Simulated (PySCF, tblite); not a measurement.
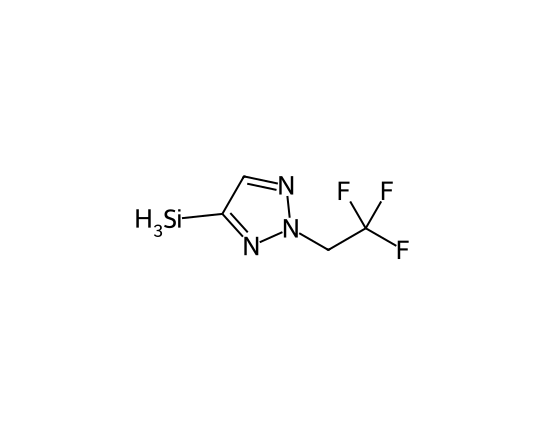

A structural formula.

> Give its SMILES.

FC(F)(F)Cn1ncc([SiH3])n1

> Give the formula, hydrogens included.

C4H6F3N3Si.

> An optimisation with GFN2-xTB gave a structure of which point group?

C1. Other conformers may differ.

More results for the same structure follow; atom numbers are the same in all pictures, views and colours differ. The computed structure is the end point of a GFN2-xTB optimisation. A GFN2-xTB frequency run at this geometry shows a minimum.

## NMR shielding

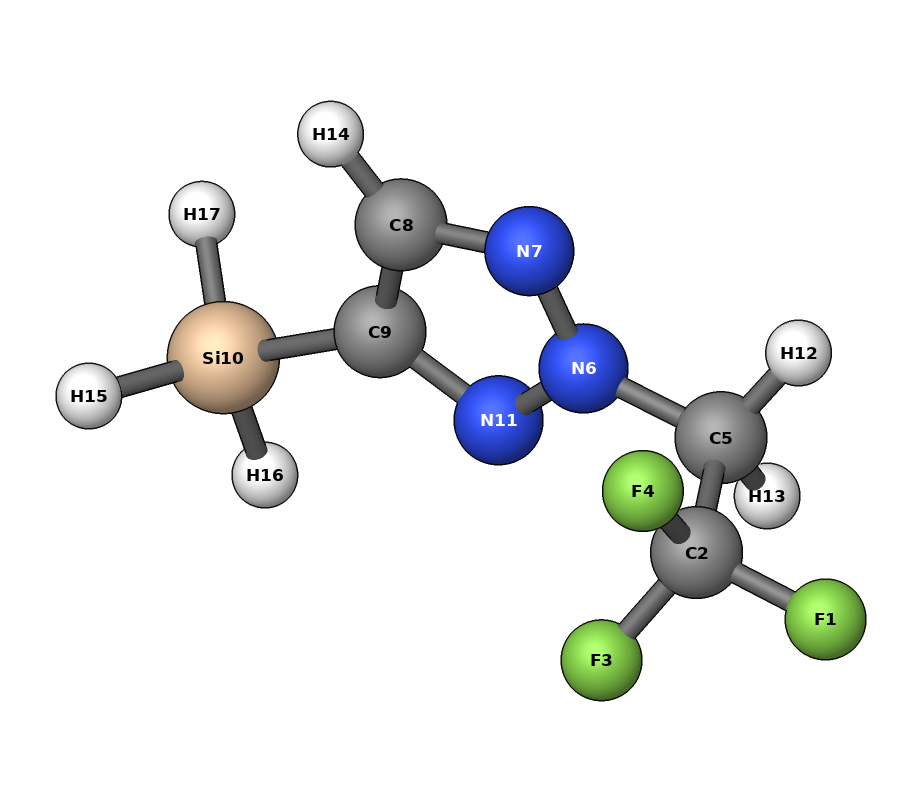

A GFN2-xTB frequency run at this geometry shows a minimum. Method: GIAO PBE0/pcSseg-1 NMR shielding, non-relativistic, gas phase (PySCF 2.14.0). Principal shieldings σ11 ≤ σ22 ≤ σ33, span Ω = σ33 − σ11, skew κ = 3(σiso − σ22)/Ω.

Give the shielding tensors of the Si atoms.

| atom | σ11 | σ22 | σ33 | σiso | Ω | κ |
| --- | --- | --- | --- | --- | --- | --- |
| Si10 | 410.9 | 432.1 | 456.2 | 433.1 | 45.3 | 0.06 |

Shieldings and span in ppm.

## Ring current

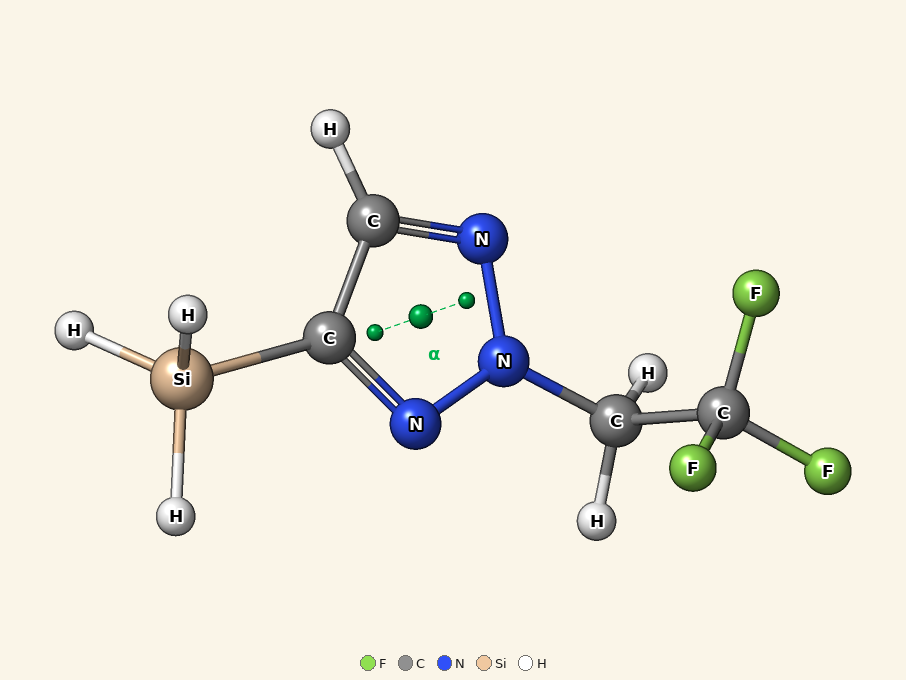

The small points mark where nucleus-independent chemical shifts (NICS) were computed: at the centre of each lettered ring and 1 Å above and below it. A GFN2-xTB frequency run at this geometry shows a minimum. Properties computed with GIAO PBE0/pcSseg-1 NMR shielding, non-relativistic, gas phase (PySCF 2.14.0).

Give NICS(0), NICS(1) and the out-of-plane component NICS(1)zz for each ring (means of the two sides).

```csv
ring,members,NICS(0),NICS(1),NICS(1)zz
α,C2N3,−13.2,−13.5,−34.0
```

Values in ppm.

> What do the values say about the ring currents?

Ring α: diatropic, as in an aromatic ring. NICS is one index among several.

## Quadrupole coupling

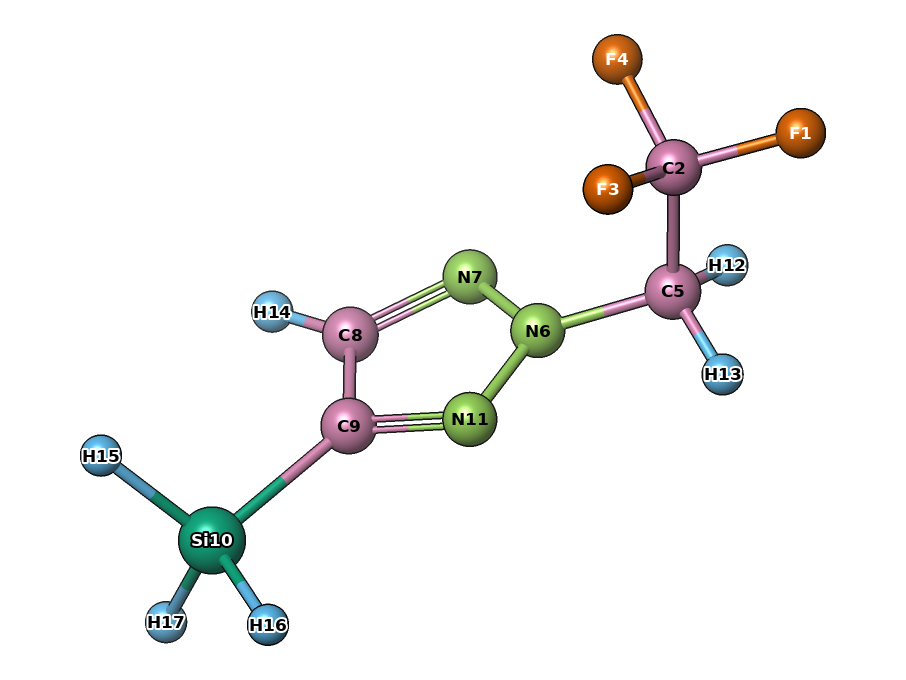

A GFN2-xTB frequency run at this geometry shows a minimum. Electric field gradients from the ground-state density, PBE0/pcSseg-1 (PySCF 2.14.0), non-relativistic apart from any core potentials.

Give the largest field-gradient component, the quadrupole coupling constant and the asymmetry for 14N at N6 (Q = 20.44 mb), 14N at N7 (Q = 20.44 mb), 14N at N11 (Q = 20.44 mb), 2H at H12 (Q = 2.86 mb), 2H at H13 (Q = 2.86 mb), 2H at H14 (Q = 2.86 mb), 2H at H15 (Q = 2.86 mb).

| atom | V_zz (a.u.) | e²qQ/h (MHz) | η |
| --- | --- | --- | --- |
| N6 | −0.801 | −3.85 | 0.31 |
| N7 | −1.089 | −5.23 | 0.35 |
| N11 | −1.112 | −5.34 | 0.33 |
| H12 | 0.287 | 0.193 | 0.06 |
| H13 | 0.287 | 0.193 | 0.06 |
| H14 | 0.346 | 0.232 | 0.07 |
| H15 | 0.161 | 0.108 | 0.01 |

The geometry is semi-empirical. Around Si such bond lengths and angles can be off by a tenth of an ångström or more and by several degrees, and values that hang on the shape move with them.

Cost: one of the runs behind this, the PBE0/pcSseg-1 NMR shielding run (17 atoms in its input), needed 1.9 min on one thread (processor not recorded).
